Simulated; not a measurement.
# CaYb2: from a guess to a relaxed structure

The task: take a trial cell of CaYb2 to zero force and stress.

Program: an electronic-structure code. Level of theory: DFT PBE, scalar-relativistic, plane waves, PAW. These are calculated values, not measurements.

2 further runs of the same task are left out: 1 that didn't finish, 1 set aside as unsound or not needed.

### 1 The system as given

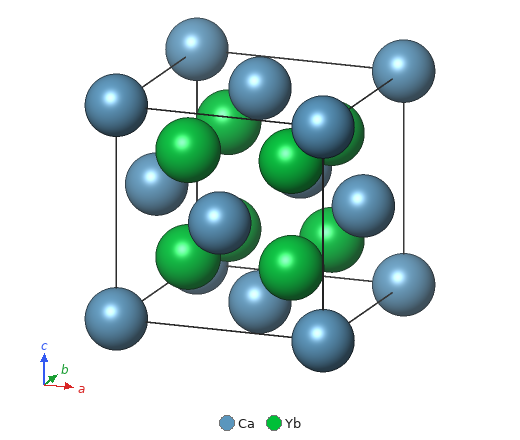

Start, viewed slightly off an axis; calcium blue, ytterbium green. Atoms on the faces are drawn again on the opposite ones. The cell drawn here is the conventional one.

Coordinates:

```xyz
3
Lattice="0.0000 3.0722 3.0722 3.0722 0.0000 3.0722 3.0722 3.0722 0.0000" Properties=species:S:1:pos:R:3 pbc="T T T"
Ca    0.0000    0.0000    0.0000
Yb    1.5361    1.5361    1.5361
Yb    4.6083    4.6083    4.6083
```

The cell is invented: species swapped into a database cell of LuH2 (Fm-3m, No. 225), with Ca on the Lu sites and Yb on the H sites. The dimensions are guesses.

### 2 Probe: one point on a coarse mesh

Contents of input.yaml:

```yaml
crystal:
  lattice:
    - [0.0, 3.07220773, 3.07220773]
    - [3.07220773, 0.0, 3.07220773]
    - [3.07220773, 3.07220773, 0.0]
  atoms:
    - { symbol: Ca, position: [0.0, 0.0, 0.0] }
    - { symbol: Yb, position: [0.25, 0.25, 0.25] }
    - { symbol: Yb, position: [0.75, 0.75, 0.75] }
basis:
  ecutwfc: 420
kpoints:
  mp_grid: { grid: [6, 6, 6] }
hamiltonian:
  xc: pbe
scf:
  occupations: { method: gaussian, width: 0.1 }
  lower_state_search: "off"
output:
  forces: true
  stress: true
  eigenvalues: true
```

Command:

```
$ dft run input.yaml --threads 1 --pin off --max-ram 2048MiB --backend cpu --events-out ev --progress --plain --runs-dir out
```

What it wrote, cut to the lines that bear on the results:

```text
[...]
SCF converged after 7 iterations
Free energy (F): -29400.084183 eV
[...]
E sigma→0 (E₀):  -29400.079341 eV
Entropy (-TS):   -0.009684 eV (-3.228 meV/atom)
Fermi energy:    18.035551 eV
[...]
--- Forces (eV/Å), atoms counted from 1 ---
  atom   1  Ca    -0.00000000     0.00000000    -0.00000000
  atom   2  Yb    -0.00000000    -0.00000000     0.00000000
  atom   3  Yb     0.00000000     0.00000000    -0.00000000
[...]
--- Stress (GPa, compression-positive) ---
       35.030402       0.000000       0.000000
       -0.000000      35.030402      -0.000000
        0.000000       0.000000      35.030402
  P = ⅓ Tr σ = 35.0304 GPa (350.304 kbar)
--- Band table (eV; the first three rows and the last of 16) ---
[...]
```

Wall time 0.81 s (1 thread of AMD EPYC 9R45 (Zen 5), shared host); peak memory 0.39 GiB.

Read-out: pressure 35.0 GPa, largest force 0.00 eV/Å, gap on this mesh none (metal). A guess like this is first relaxed loosely on the coarse mesh.

[end of part 1 of 3]
